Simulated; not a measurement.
# Sc2GaAs3: a trial structure relaxed, part 2 of 3

Aim: relax a trial structure of Sc2GaAs3 and see where it ends.

DFT PBE, scalar-relativistic, plane waves, PAW. Earlier steps stand in the parts before.

## (4) Full relaxation

File input.yaml:

```yaml
crystal:
  lattice:
    - [5.82330598, 0.0, 0.0]
    - [-2.91165299, 5.04313092, 0.0]
    - [0.0, 0.0, 4.46850541]
  atoms:
    - { symbol: Sc, position: [0.33333333, 0.66666667, 0.0] }
    - { symbol: Sc, position: [0.66666667, 0.33333333, 0.0] }
    - { symbol: Ga, position: [0.0, 0.0, 0.0] }
    - { symbol: As, position: [0.5, 0.0, 0.5] }
    - { symbol: As, position: [0.5, 0.5, 0.5] }
    - { symbol: As, position: [0.0, 0.5, 0.5] }
basis:
  ecutwfc: 420
kpoints:
  mp_grid: { grid: [6, 6, 8] }
hamiltonian:
  xc: pbe
scf:
  occupations: { method: gaussian, width: 0.1 }
output:
  forces: true
  stress: true
  eigenvalues: true
  write_density: true
  write_potential: true
  elf: true
  volumetric_format: npy
relax:
  adjacent_minimum: "off"
  f_tol: 0.01
  max_steps: 80
  cell: { stress_tol: 0.05 }
```

Launch:

```
dft run input.yaml --threads 1 --pin off --max-ram 2560MiB --backend cpu --events-out ev --progress --plain --runs-dir out
```

The program printed:

```text
Warning: RAYON_NUM_THREADS=1 ignored (pool sized by the plan → 1); use --threads N
Engine: dft, x86_64-unknown-linux-gnu
Pseudopotentials: kind: paw
Pseudopotential: Sc, paw, valence charge 11, recommended cutoff 420 eV (normal), Sc.paw
Pseudopotential: Ga, paw, valence charge 13, recommended cutoff 420 eV (normal), Ga.paw
Pseudopotential: As, paw, valence charge 15, recommended cutoff 420 eV (normal), As.paw
Functional definition: PBE
  parameter kappa = 0.804
  parameter beta = 0.06672455060314922
  exchange = pbe_x(kappa = kappa, mu = beta*pi^2/3)
  correlation = pbe_c(beta = beta)
Crystal: 6 atoms, lattice volume = 131.230 Å³
Basis set: ecut = 420 eV, 2583 PW (Γ), exchange–correlation on 80×80×60 points (8 copies of the dense FFT grid, shifted against one another)
Bands: 48, of which v1, the nominal top of the filled ones, is band 40 counted from 1 (39 counted from 0)
Symmetry: 24 space group operations
Space group: P6/mmm (ITA 191), of the structure as read, at distance tolerance 5.1e-5 Å
k-points: 35 of 288
Non-local potential: Sc, projectors of the file, l = 0: 3, l = 1: 2, l = 2: 3, l = 3: 1
Non-local potential: Ga, projectors of the file, l = 0: 2, l = 1: 2, l = 2: 3, l = 3: 1
Non-local potential: As, projectors of the file, l = 0: 2, l = 1: 2, l = 2: 3, l = 3: 1
PAW form: soft (Blöchl's): semilocal exchange-correlation on the pseudo side does not see the compensation charge
PAW one-centre angular grid: Sc, 590 points (default); XC on 64 Gauss nodes
PAW one-centre angular grid: Ga, 590 points (default); XC on 64 Gauss nodes
PAW one-centre angular grid: As, 590 points (default); XC on 64 Gauss nodes
Initial density: superposition of atomic densities (neutral atoms: chi_scale 0, normalization atom), corrected by the library's trained network
Initial wavefunctions: pseudopotential atomic-orbital guess
Functional: x = pbe(κ = 0.804, μ = 0.2195149727645171), c = pbe(β = 0.06672455060314922)
SCF iter   1: F=—  HF=-22626.455722 eV  |F-HF|=—  |Δ(HF+E_count)|=         —  Δρ=4.53e-3  dr2=2.67e-2  ethr=1.77e-3  ⟨swp⟩=5.7  Hψ=6067  notcnv=0
preconditioner: auto → LDOS  [metal: Δε(μ)=0.053 eV  Ē_g=9.522 eV  σ=0.100 eV  W_gap=0.28  n_scr=32 (ndim 8)  ℏωp=18.9 eV  f_vac=0.016  D(μ)=2.17/eV (n_scr^D=8)  β→1.0]
SCF iter   2: F=—  HF=-22626.451332 eV  |F-HF|=—  |Δ(HF+E_count)|=   4.39e-3  Δρ=1.57e-3  dr2=5.56e-3  ethr=3.34e-5  ⟨swp⟩=2.0  Hψ=2592  notcnv=0  defer=4
SCF iter   3: F=—  HF=-22626.450141 eV  |F-HF|=—  |Δ(HF+E_count)|=   1.19e-3  Δρ=4.89e-4  dr2=2.72e-4  ethr=6.95e-6  ⟨swp⟩=2.0  Hψ=2216  notcnv=0  defer=4
SCF iter   4: F=—  HF=-22626.450011 eV  |F-HF|=—  |Δ(HF+E_count)|=   1.30e-4  Δρ=2.14e-4  dr2=4.16e-5  ethr=3.39e-7  ⟨swp⟩=2.0  Hψ=2936  notcnv=0  defer=4
SCF iter   5: F=—  HF=-22626.449981 eV  |F-HF|=—  |Δ(HF+E_count)|=   3.00e-5  Δρ=5.00e-5  dr2=3.13e-6  ethr=5.20e-8  ⟨swp⟩=2.0  Hψ=2212  notcnv=0  defer=4
SCF iter   6: F=—  HF=-22626.449981 eV  |F-HF|=—  |Δ(HF+E_count)|=   1.58e-7  Δρ=1.36e-5  dr2=2.12e-7  ethr=3.91e-9  ⟨swp⟩=2.0  Hψ=2947  notcnv=0  defer=4
SCF iter   7: F=-22626.449981 eV  HF=-22626.449981 eV  |F-HF|=2.79e-9  |Δ(HF+E_count)|=   1.67e-7  Δρ=2.69e-6  dr2=8.64e-9  ethr=1.25e-10  ⟨swp⟩=11.5  Hψ=10367  notcnv=0
SCF 1 converged in 7 iterations: F = -22626.449981 eV  dr2 = 8.64e-9
relax step   1: F+E_penalty+E_count = -22626.44998137 eV  Δ(F+E_penalty+E_count) = +0.000e0 eV  max|allowed force component| = 1.850e-17 eV/Å  Δτ_max = 0.0000 Å  P = -2.974 GPa  Ω = 131.230 Å³  (7 SCF iters, dr2 threshold 1.00e-7 eV, accepted)
Crystal: 6 atoms, lattice volume = 124.544 Å³
Basis set: ecut = 420 eV, 2403 PW (Γ), exchange–correlation on 80×80×60 points (8 copies of the dense FFT grid, shifted against one another)
Initial density: handed on by an earlier stage of this run
Initial wavefunctions: those handed on with the density
iter 1 solved again at ethr=1.24e-4 eV; its pass at ethr=3.10e-3 eV (dr2=9.91e-2 eV) is discarded
SCF iter   1: F=—  HF=-22626.610891 eV  |F-HF|=—  |Δ(HF+E_count)|=         —  Δρ=5.69e-3  dr2=1.00e-1  ethr=1.24e-4  ⟨swp⟩=1.4  Hψ=8835  notcnv=0
preconditioner: auto → LDOS  [metal: Δε(μ)=0.030 eV  Ē_g=9.694 eV  σ=0.100 eV  W_gap=0.17  n_scr=32 (ndim 8)  ℏωp=19.4 eV  f_vac=0.011  D(μ)=2.08/eV (n_scr^D=8)  β→1.0]
SCF iter   2: F=—  HF=-22626.588570 eV  |F-HF|=—  |Δ(HF+E_count)|=   2.23e-2  Δρ=2.27e-3  dr2=1.07e-2  ethr=1.24e-4  ⟨swp⟩=2.2  Hψ=2395  notcnv=0
SCF iter   3: F=—  HF=-22626.586660 eV  |F-HF|=—  |Δ(HF+E_count)|=   1.91e-3  Δρ=5.40e-4  dr2=6.13e-4  ethr=1.34e-5  ⟨swp⟩=2.0  Hψ=2223  notcnv=0  defer=1
SCF iter   4: F=—  HF=-22626.586538 eV  |F-HF|=—  |Δ(HF+E_count)|=   1.22e-4  Δρ=8.69e-5  dr2=2.03e-5  ethr=7.66e-7  ⟨swp⟩=2.0  Hψ=2997  notcnv=0  defer=1
SCF iter   5: F=—  HF=-22626.586478 eV  |F-HF|=—  |Δ(HF+E_count)|=   5.98e-5  Δρ=4.11e-5  dr2=1.93e-6  ethr=2.54e-8  ⟨swp⟩=2.0  Hψ=2993  notcnv=0  defer=1
SCF iter   6: F=-22626.586478 eV  HF=-22626.586478 eV  |F-HF|=1.61e-7  |Δ(HF+E_count)|=   2.83e-7  Δρ=1.42e-5  dr2=3.08e-7  ethr=7.50e-10  ⟨swp⟩=12.2  Hψ=15246  notcnv=0
SCF 2 converged in 6 iterations: F = -22626.586478 eV  dr2 = 3.08e-7
relax step   2: F+E_penalty+E_count = -22626.58647795 eV  Δ(F+E_penalty+E_count) = -1.365e-1 eV  max|allowed force component| = 1.715e-17 eV/Å  Δτ_max = 0.0000 Å  P = +1.628 GPa  Ω = 124.544 Å³  energy of the carried Pulay correction = +1.079e-3 eV  (6 SCF iters, dr2 threshold 6.00e-7 eV, accepted)
Crystal: 6 atoms, lattice volume = 126.716 Å³
Basis set: ecut = 420 eV, 2437 PW (Γ), exchange–correlation on 80×80×60 points (8 copies of the dense FFT grid, shifted against one another)
iter 1 solved again at ethr=5.62e-5 eV; its pass at ethr=3.10e-3 eV (dr2=4.50e-2 eV) is discarded
SCF iter   1: F=—  HF=-22626.657235 eV  |F-HF|=—  |Δ(HF+E_count)|=         —  Δρ=3.83e-3  dr2=4.51e-2  ethr=5.62e-5  ⟨swp⟩=1.5  Hψ=9140  notcnv=0
preconditioner: auto → LDOS  [metal: Δε(μ)=0.055 eV  Ē_g=9.775 eV  σ=0.100 eV  W_gap=0.29  n_scr=32 (ndim 8)  ℏωp=19.2 eV  f_vac=0.011  D(μ)=1.16/eV (n_scr^D=6)  β→1.0]
SCF iter   2: F=—  HF=-22626.659291 eV  |F-HF|=—  |Δ(HF+E_count)|=   2.06e-3  Δρ=4.34e-3  dr2=5.68e-2  ethr=5.62e-5  ⟨swp⟩=2.2  Hψ=2730  notcnv=0
SCF iter   3: F=—  HF=-22626.646599 eV  |F-HF|=—  |Δ(HF+E_count)|=   1.27e-2  Δρ=5.66e-4  dr2=7.32e-4  ethr=5.62e-5  ⟨swp⟩=2.1  Hψ=2429  notcnv=0  defer=18
SCF iter   4: F=—  HF=-22626.646458 eV  |F-HF|=—  |Δ(HF+E_count)|=   1.41e-4  Δρ=1.61e-4  dr2=3.65e-5  ethr=9.16e-7  ⟨swp⟩=2.0  Hψ=3066  notcnv=0  defer=18
SCF iter   5: F=—  HF=-22626.646385 eV  |F-HF|=—  |Δ(HF+E_count)|=   7.22e-5  Δρ=7.32e-5  dr2=7.91e-6  ethr=4.56e-8  ⟨swp⟩=2.0  Hψ=3012  notcnv=0  defer=18
SCF iter   6: F=—  HF=-22626.646387 eV  |F-HF|=—  |Δ(HF+E_count)|=   2.06e-6  Δρ=2.70e-5  dr2=1.10e-6  ethr=9.89e-9  ⟨swp⟩=3.0  Hψ=2308  notcnv=0  defer=18
SCF iter   7: F=-22626.646388 eV  HF=-22626.646388 eV  |F-HF|=4.51e-8  |Δ(HF+E_count)|=   5.13e-7  Δρ=1.46e-5  dr2=2.91e-7  ethr=7.50e-10  ⟨swp⟩=12.8  Hψ=16203  notcnv=0
SCF 3 converged in 7 iterations: F = -22626.646388 eV  dr2 = 2.91e-7
relax step   3: F+E_penalty+E_count = -22626.64638794 eV  Δ(F+E_penalty+E_count) = -5.991e-2 eV  max|allowed force component| = 6.939e-18 eV/Å  Δτ_max = 0.0000 Å  P = +1.475 GPa  Ω = 126.716 Å³  energy of the carried Pulay correction = +7.289e-4 eV  (7 SCF iters, dr2 threshold 6.00e-7 eV, accepted)
[... 15 lines left out ...]
relax step   4: F+E_penalty+E_count = -22626.67879491 eV  Δ(F+E_penalty+E_count) = -3.241e-2 eV  max|allowed force component| = 5.782e-19 eV/Å  Δτ_max = 0.0000 Å  P = +0.079 GPa  Ω = 132.126 Å³  energy of the carried Pulay correction = -1.221e-4 eV  (9 SCF iters, dr2 threshold 6.00e-7 eV, accepted)
[... 12 lines left out ...]
relax step   5: F+E_penalty+E_count = -22626.67981534 eV  Δ(F+E_penalty+E_count) = -1.020e-3 eV  max|allowed force component| = 2.313e-18 eV/Å  Δτ_max = 0.0000 Å  P = -0.132 GPa  Ω = 131.913 Å³  energy of the carried Pulay correction = -9.036e-5 eV  (6 SCF iters, dr2 threshold 3.83e-7 eV, accepted)
[... 9 lines left out ...]
relax step   6: F+E_penalty+E_count = -22626.67997573 eV  Δ(F+E_penalty+E_count) = -1.604e-4 eV  max|allowed force component| = 1.446e-18 eV/Å  Δτ_max = 0.0000 Å  P = -0.001 GPa  Ω = 131.726 Å³  energy of the carried Pulay correction = -6.101e-5 eV  (5 SCF iters, dr2 threshold 1.31e-7 eV, accepted)
Basis set: ecut = 420 eV, 2551 PW (Γ), exchange–correlation on 90×90×60 points (8 copies of the dense FFT grid, shifted against one another)
Initial wavefunctions: pseudopotential atomic-orbital guess (no wavefunctions were taken with the density)
iter 1 solved again at ethr=1.19e-8 eV; its pass at ethr=3.10e-3 eV (dr2=9.49e-6 eV) is discarded
SCF iter   1: F=—  HF=-22626.678779 eV  |F-HF|=—  |Δ(HF+E_count)|=         —  Δρ=4.05e-4  dr2=6.09e-6  ethr=1.19e-8  ⟨swp⟩=3.2  Hψ=10003  notcnv=0
preconditioner: auto → Kerker (q_TF=auto, 2.511 Å⁻¹)  [metal: Δε(μ)=0.021 eV  Ē_g=9.649 eV  σ=0.100 eV  W_gap=0.12  n_scr=32 (ndim 8)  ℏωp=18.9 eV  f_vac=0.007  D(μ)=1.12/eV (n_scr^D=6)]
SCF iter   2: F=—  HF=-22626.680081 eV  |F-HF|=—  |Δ(HF+E_count)|=   1.30e-3  Δρ=2.06e-4  dr2=1.63e-6  ethr=7.61e-9  ⟨swp⟩=2.0  Hψ=2266  notcnv=0
SCF iter   3: F=—  HF=-22626.680529 eV  |F-HF|=—  |Δ(HF+E_count)|=   4.49e-4  Δρ=1.23e-5  dr2=3.16e-8  ethr=2.04e-9  ⟨swp⟩=2.0  Hψ=2271  notcnv=0
SCF iter   4: F=—  HF=-22626.680530 eV  |F-HF|=—  |Δ(HF+E_count)|=   1.12e-6  Δρ=2.52e-6  dr2=1.11e-8  ethr=3.95e-11  ⟨swp⟩=2.0  Hψ=2273  notcnv=0
SCF iter   5: F=—  HF=-22626.680530 eV  |F-HF|=—  |Δ(HF+E_count)|=   1.44e-9  Δρ=1.19e-6  dr2=3.75e-9  ethr=1.39e-11  ⟨swp⟩=2.0  Hψ=2198  notcnv=0
SCF iter   6: F=—  HF=-22626.680530 eV  |F-HF|=—  |Δ(HF+E_count)|=   3.56e-9  Δρ=3.47e-7  dr2=5.10e-10  ethr=4.68e-12  ⟨swp⟩=2.0  Hψ=2271  notcnv=0
SCF iter   7: F=—  HF=-22626.680530 eV  |F-HF|=—  |Δ(HF+E_count)|=    0.00e0  Δρ=1.85e-7  dr2=8.62e-11  ethr=1.00e-12  ⟨swp⟩=2.0  Hψ=2994  notcnv=0
SCF iter   8: F=-22626.680530 eV  HF=-22626.680530 eV  |F-HF|=1.09e-11  |Δ(HF+E_count)|=  2.55e-11  Δρ=1.15e-7  dr2=2.51e-11  ethr=1.00e-12  ⟨swp⟩=5.0  Hψ=7285  notcnv=0
SCF 7 converged in 8 iterations: F = -22626.680530 eV  dr2 = 2.51e-11
relax step   7: F+E_penalty+E_count = -22626.68053047 eV  Δ(F+E_penalty+E_count) = -5.547e-4 eV  max|allowed force component| = 1.638e-18 eV/Å  Δτ_max = 0.0000 Å  P = +0.005 GPa  Ω = 131.726 Å³  stress off target by 1.25e-2 GPa  SCF on the basis re-selected at this cell (its energy is not comparable with the rows above)  (8 SCF iters)
basis re-selected at this cell: Δ(F+E_penalty+E_count) = -5.547e-4 eV, ΔP = +0.006 GPa vs the last step (what re-selecting the basis moved, of the pressure what is left beyond the Pulay correction that the steps carried, after the strain that the cell walked since its last selection, with what the two solves' SCF thresholds leave and, on support functions, any second-order correction that the steps lacked; it is no measure of the basis error at this ecutwfc). The dense FFT grid was sized anew with the basis: this SCF ran on 45×45×30 points, the steps before it on 40×40×30, so part of this shift can come from that change (see relax.cell in the input reference). This SCF's stress stands 1.25e-2 GPa from its target on what of the cell is left free (relax.cell.stress_tol is 5.00e-2 GPa) and its largest allowed force component is 1.64e-18 eV/Å (relax.f_tol is 1.00e-2 eV/Å): within both
SCF converged after 8 iterations
Free energy (F): -22626.680530 eV
Harris-Foulkes:  -22626.680530 eV  (|F-HF|=1.09e-11)
Internal energy: -22626.674920 eV  (E = F + TS)
E sigma→0 (E₀):  -22626.677725 eV
Entropy (-TS):   -0.005610 eV (-0.935 meV/atom)
Fermi energy:    10.128412 eV
--- Per-component energies (eV) ---
  E_band       = -1073.409647
  E_kinetic    = 949.220209
  E_local      = -8992.202292  (includes V_loc(G=0)·N_el)
  E_nonlocal   = -1426.635051
  E_hartree    = 4445.448768
  E_xc         = -518.436752
  E_vxc        = -557.641071  (∫ρ·V_xc dr)
  E_paw        = -9399.268145  (= ΣΔE_a)
  E_vpaw       = 62.951342  (= ΣTr[D̂ρ^β])
  E_aug_tail   = -0.000096  (compensation charges beyond the density's cutoff)
  E_ewald      = -7684.801561
  E_smearing   = -0.005610  (= −TS)
  E_closure    = -0.000000  (closes the sum)
  Σ components = -22626.680530   (vs F -22626.680530, Δ=0.00e0)
--- Forces (eV/Å), atoms counted from 1 ---
  atom   1  Sc     0.00000000     0.00000000    -0.00000000
  atom   2  Sc     0.00000000    -0.00000000     0.00000000
  atom   3  Ga     0.00000000    -0.00000000     0.00000000
  atom   4  As    -0.00000000    -0.00000000    -0.00000000
  atom   5  As    -0.00000000     0.00000000     0.00000000
  atom   6  As     0.00000000    -0.00000000     0.00000000
  max |Σ_I F_I| component: 5.78e-19 eV/Å
--- Stress (GPa, compression-positive) ---
        0.012529      -0.000000       0.000000
       -0.000000       0.012529      -0.000000
        0.000000      -0.000000      -0.011314
  P = ⅓ Tr σ = 0.0046 GPa (0.046 kbar)
--- Band table (eV; the first three rows and the last of 35) ---
  k-point 0: bands = ["-39.5868", "-39.5737", "-25.6743", "-25.6688", "-25.6688", "-25.6560", "-25.6560", "-25.6381", "-25.5806", "-25.5709", "-25.5709", "-25.5653", "-25.5625", "-25.5625", "-25.5354", "-25.5219", "-25.5219", "-18.2976", "-18.2976", "-18.2695", "-18.2293", "-18.2174", "-18.2174", "-4.9957", "-4.9653", "-4.9653", "-4.9266", "-4.9266", "-2.7657", "0.2100", "0.2100", "3.7202", "4.6253", "5.8457", "5.8457", "7.7573", "7.7631", "7.7631", "10.1443", "11.0972", "11.0972", "11.3894", "11.3894", "11.4686", "11.4686", "12.2396", "13.3237", "13.9532"]
  k-point 1: bands = ["-39.5865", "-39.5736", "-25.6746", "-25.6687", "-25.6687", "-25.6560", "-25.6560", "-25.6381", "-25.5795", "-25.5710", "-25.5710", "-25.5653", "-25.5627", "-25.5627", "-25.5353", "-25.5216", "-25.5216", "-18.2969", "-18.2969", "-18.2764", "-18.2370", "-18.2161", "-18.2161", "-4.9937", "-4.9661", "-4.9661", "-4.9264", "-4.9264", "-2.6695", "0.2036", "0.2036", "3.8596", "4.5580", "5.9081", "5.9081", "7.3810", "7.6684", "7.6684", "10.3465", "10.3465", "10.4393", "11.6202", "11.6202", "12.2040", "12.2040", "12.2901", "13.0593", "13.2502"]
  k-point 2: bands = ["-39.5858", "-39.5733", "-25.6753", "-25.6687", "-25.6687", "-25.6559", "-25.6559", "-25.6381", "-25.5767", "-25.5714", "-25.5714", "-25.5654", "-25.5631", "-25.5631", "-25.5352", "-25.5210", "-25.5210", "-18.2952", "-18.2952", "-18.2929", "-18.2555", "-18.2130", "-18.2130", "-4.9888", "-4.9682", "-4.9682", "-4.9259", "-4.9259", "-2.4188", "0.1879", "0.1879", "4.2286", "4.2498", "6.0683", "6.0683", "6.9752", "7.4655", "7.4655", "9.7009", "9.7009", "10.8906", "11.7604", "11.9823", "11.9823", "12.2839", "12.2839", "12.4189", "12.8646"]
  k-point 34: bands = ["-39.5789", "-39.5789", "-25.6671", "-25.6671", "-25.6662", "-25.6575", "-25.6520", "-25.6520", "-25.5704", "-25.5704", "-25.5699", "-25.5665", "-25.5665", "-25.5657", "-25.5278", "-25.5278", "-25.5207", "-18.3003", "-18.2987", "-18.2987", "-18.2509", "-18.2509", "-18.2012", "-4.9814", "-4.9725", "-4.9725", "-4.9254", "-4.9254", "-1.1456", "-1.1456", "-0.0132", "4.6980", "5.5776", "5.5776", "6.6310", "6.6310", "7.1269", "7.4790", "8.9239", "10.3308", "10.3308", "10.6205", "10.6205", "11.5424", "11.5424", "12.1243", "12.2490", "12.6319"]
--- Relaxed structure (6 steps of the walk, 6 accepted, 1 SCFs on fresh bases) ---
  F+E_penalty+E_count = -22626.68053047 eV   max|allowed force component| = 1.638e-18 eV/Å   (the final SCF, on the basis selected at the relaxed cell)
  cell:  # Å, volume = 131.7258 Å³
    - [6.0974776932267725, 5.885293348737834e-34, -1.296603690893804e-33]
    - [-3.0487388466133862, 5.280570581343323, 5.8459167608777e-34]
    - [-9.173269877592199e-35, 0.0, 4.091095811619064]
  atoms:
    - { symbol: Sc, position: [0.3333333333333333, 0.6666666666666666, -9.164381549007972e-35] }
    - { symbol: Sc, position: [0.6666666666666666, 0.3333333333333333, -9.377637212732587e-35] }
    - { symbol: Ga, position: [1.4145560384035063e-34, 1.1837980341564766e-34, 4.686012610790971e-35] }
    - { symbol: As, position: [0.5, 2.0092410767354806e-34, 0.5] }
    - { symbol: As, position: [0.5, 0.49999999999999994, 0.5] }
    - { symbol: As, position: [-2.7755575615628914e-17, 0.49999999999999994, 0.5] }
```

It took 4.4 min on 1 thread of Intel Xeon at 2.50GHz (Skylake/Cascade Lake), shared host; peak memory 0.56 GiB.

Relaxation path:

| step | energy from step 1 (eV/cell) | largest force component (eV/Å) | pressure (GPa) | volume (Å³) |
| --- | --- | --- | --- | --- |
| 1 | 0.0000 | 0.0000 | -2.97 | 131.23 |
| 2 | -0.1365 | 0.0000 | 1.63 | 124.54 |
| 3 | -0.1964 | 0.0000 | 1.48 | 126.72 |
| 4 | -0.2288 | 0.0000 | 0.08 | 132.13 |
| 5 | -0.2298 | 0.0000 | -0.13 | 131.91 |
| 6 | -0.2300 | 0.0000 | 0.00 | 131.73 |
| 7 | -0.2305 | 0.0000 | 0.00 | 131.73 |

Step 1 is the start. Step 7 repeats the geometry before it on a plane-wave basis chosen anew for that cell, so its energy need not be comparable with the rows above.

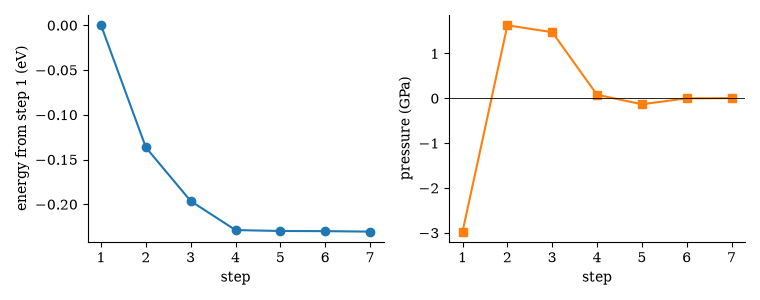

Energy and pressure along the relaxation.

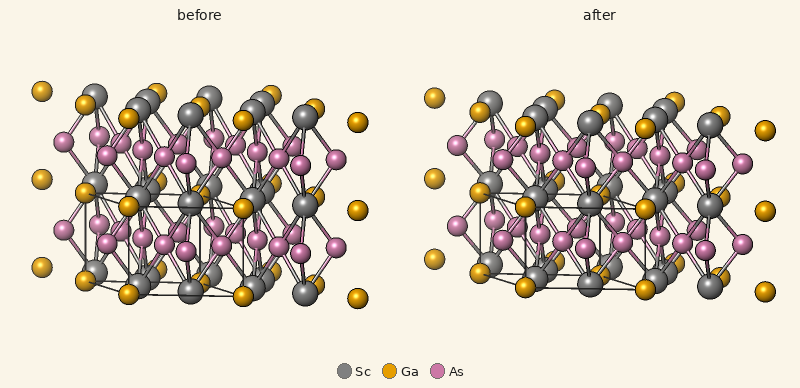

Before and after, at one scale.

|  | before | after | change |
| --- | --- | --- | --- |
| a (Å) | 5.823 | 6.097 | +4.7 % |
| b (Å) | 5.823 | 6.097 | +4.7 % |
| c (Å) | 4.469 | 4.091 | -8.4 % |
| volume (Å³/atom) | 21.87 | 21.95 | +0.4 % |
| shortest distance (Å) | 2.796 | 2.699 | -3.5 % |
| space group (0.01 Å) | P6/mmm | P6/mmm | same |

Forces and stress were held to the start's 24 operations: a distortion of lower symmetry was not tested.

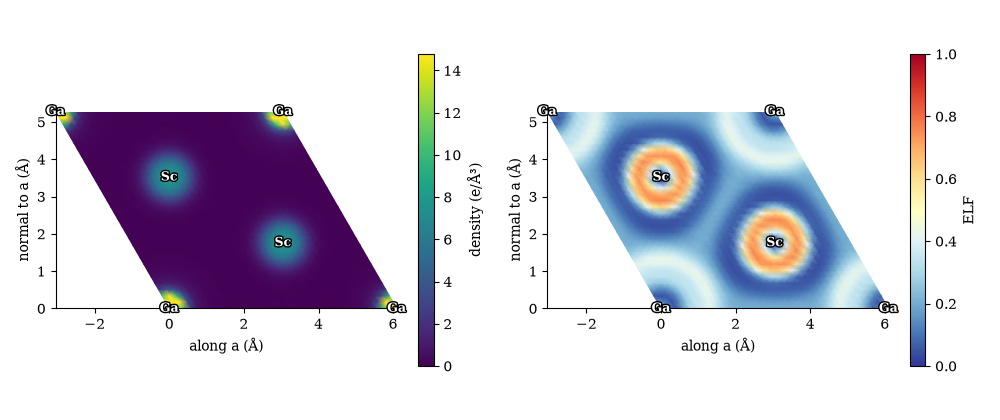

Density (left) and ELF (right) in a lattice plane of the grid's cell (edges 6.10 and 6.10 Å, at 0.000 of the third edge), which holds Sc and Ga. Only atoms in the plane are labelled; the density scale stops at 14.78 e/Å³. Both are smooth fields of the valence electrons: close to the nuclei they are not physical.

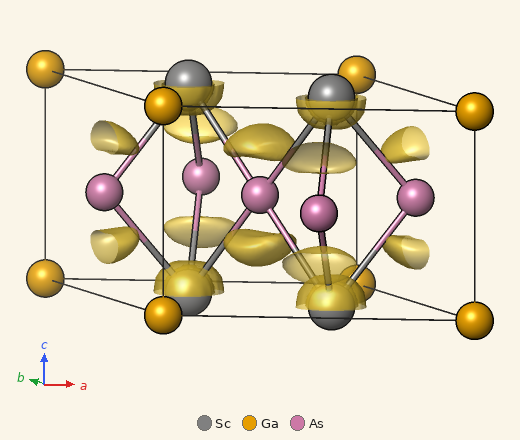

Surface of ELF = 0.72, drawn in one cell.

The highest ELF values outside the cores: 0.78 beside As, off the lines to its neighbours, 1.3 Å from As.

(Continued in part 3 of 3.)
